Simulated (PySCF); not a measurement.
C$_{5}$H$_{2}$F$_{4}$ (SMILES F/C=C1C=C\1C(F)(F)F)

```xyz
11

F     3.2882    0.0601   -0.0337
C     2.0727   -0.5253    0.0767
C     0.9763    0.1742   -0.0396
C     0.2163    1.4004   -0.2510
C    -0.4779    0.2934   -0.0515
C    -1.7776   -0.3895    0.0779
F    -1.9330   -1.3484   -0.8478
F    -2.8085    0.4562   -0.0592
F    -1.9146   -0.9814    1.2742
H     2.1356   -1.5842    0.2635
H     0.2279    2.4471   -0.4355
```

Geometry: GFN2-xTB.

All numbers below come from PBE0/def2-SVPD, SCF density, gas phase in PySCF.

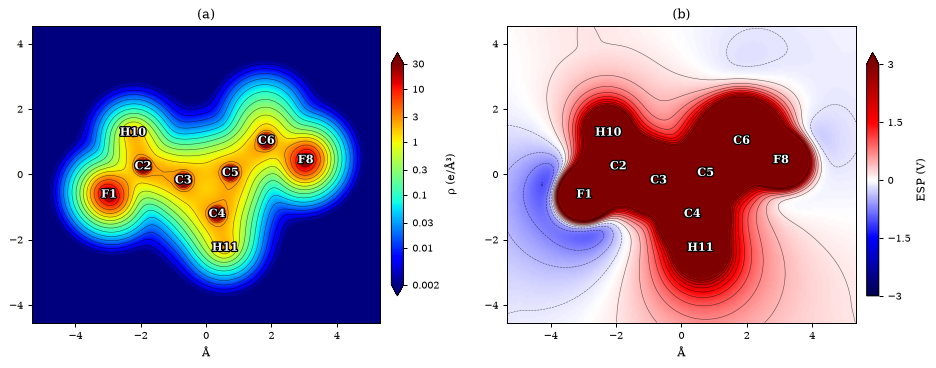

Figure 1. (a) electron density; (b) molecular electrostatic potential on the plane of atoms C3, C4 and H11.

**Describe what can be read from this map.**

The section cuts through F, C and H sites.
C–C (1.31 Å): ρ is about 2.3 e/Å³ halfway.
C–F (1.34 Å): ρ at the midpoint is about 2.4 e/Å³.
C–H (1.06 Å): the density is about 2.1 e/Å³ at the midpoint.
C–C (1.46 Å): ρ is about 1.7 e/Å³ halfway.
In this plane, outside the dense part of the molecule, the potential is most negative (−1.0 V) near F1.

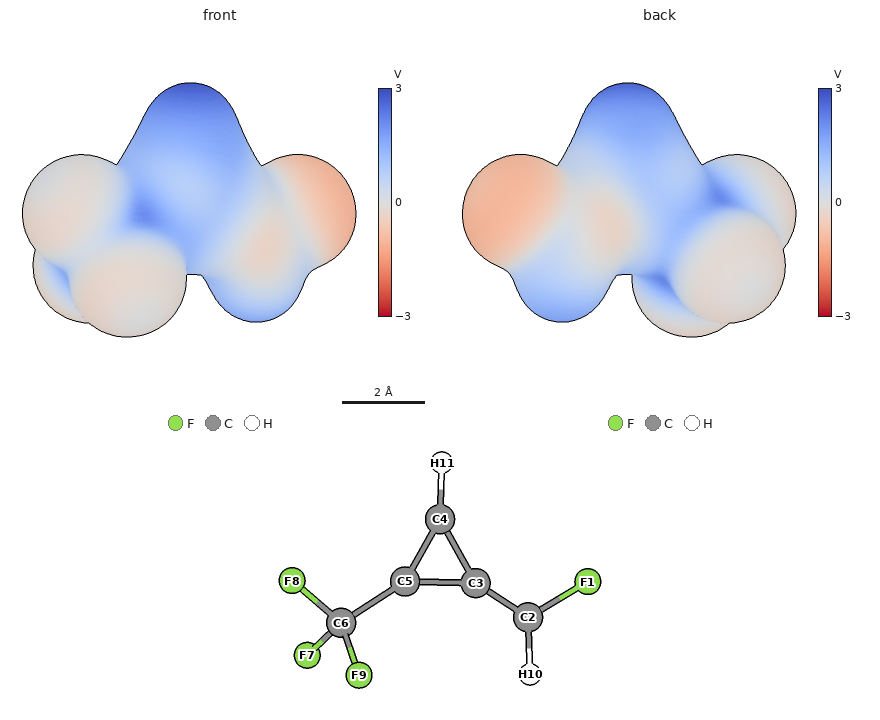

Figure 2. The electrostatic potential painted on the density surface at 0.004 e/bohr³, seen from the front and from behind; the colour scale runs from red (negative) to blue (positive). The bare structure is drawn below in the same view.

**Where is the surface potential most negative and most positive?**

The most negative region (about −1.0 V) lies over F1, the most positive (about +2.7 V) over H11.

Time and hardware: the TDDFT PBE0/def2-SVPD run behind this (11 atoms in its input) needed 46 s of wall time on one thread (processor not recorded).
